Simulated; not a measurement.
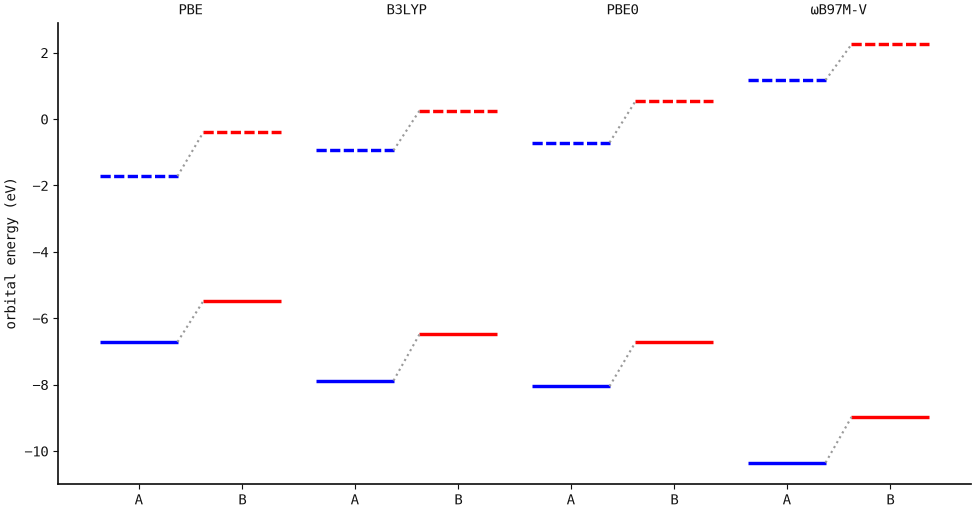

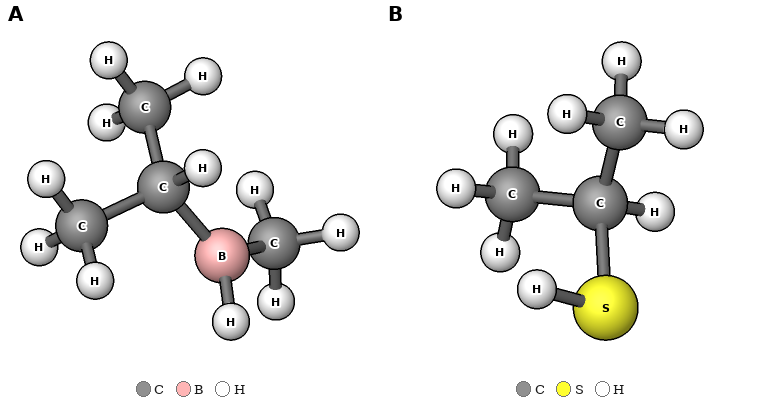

One change: A, C₄H₁₁B (SMILES CBC(C)C), becomes B, C₃H₈S (SMILES CC(C)S). CH₄B (bound through B) on C is replaced by SH. HOMO (solid) and LUMO (dashed) computed in def2-TZVPP at PBE0-D4/def2-TZVP geometries, both minima by their frequencies, gas phase. Empty levels above zero depend strongly on the basis.

**What does the change do to HOMO and LUMO?**

PBE: the HOMO rises by 1.24 eV, the LUMO rises by 1.33 eV, and the separation goes from 4.99 to 5.08 eV. B3LYP: the HOMO rises by 1.39 eV, the LUMO rises by 1.20 eV, and the separation goes from 6.93 to 6.74 eV. PBE0: the HOMO rises by 1.33 eV, the LUMO rises by 1.25 eV, and the separation goes from 7.34 to 7.26 eV. ωB97M-V: the HOMO rises by 1.38 eV, the LUMO rises by 1.08 eV, and the separation goes from 11.52 to 11.22 eV.

**Do the functionals agree on the effect?**

They agree on the direction for both levels; the HOMO shift lies between 1.24 and 1.39 eV and the LUMO shift between 1.08 and 1.33 eV, while the separations themselves differ by up to 6.5 eV between functionals.

Note: one conformer of each flexible molecule.
